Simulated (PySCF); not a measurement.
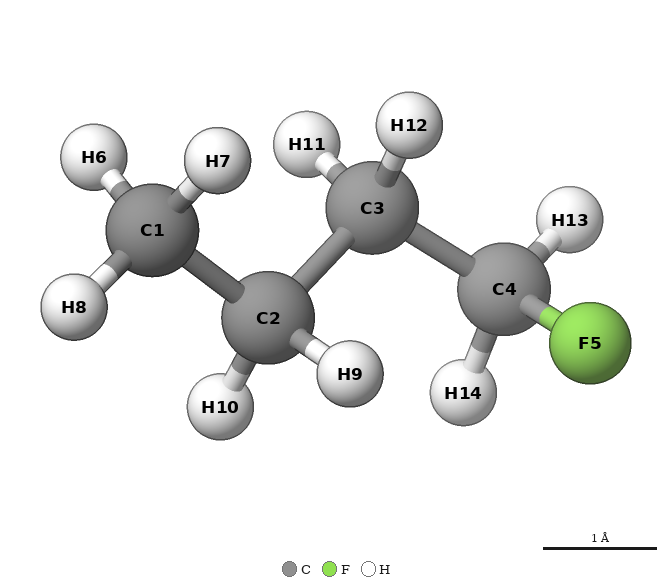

Geometry: a frame of a GFN2-xTB molecular-dynamics simulation, not a minimum.

What are the angles C1–C2–C3, C2–C1–H7, C2–C1–H8, C2–C3–C4, C2–C3–H11, C2–C3–H12, C3–C4–H13, C3–C4–H14, C4–C3–H11, C4–C3–H12, F5–C4–H13, F5–C4–H14?

```tsv
angle	degrees
C1–C2–C3	110.3
C2–C1–H7	103.8
C2–C1–H8	110.2
C2–C3–C4	111.9
C2–C3–H11	110.1
C2–C3–H12	100.1
C3–C4–H13	113.2
C3–C4–H14	110.1
C4–C3–H11	115.5
C4–C3–H12	112.0
F5–C4–H13	111.5
F5–C4–H14	106.2
```

Cost: the PBE0/pcSseg-1 NMR shielding run behind this (14 atoms in its input) took 29 s (wall time) on one thread (processor not recorded).
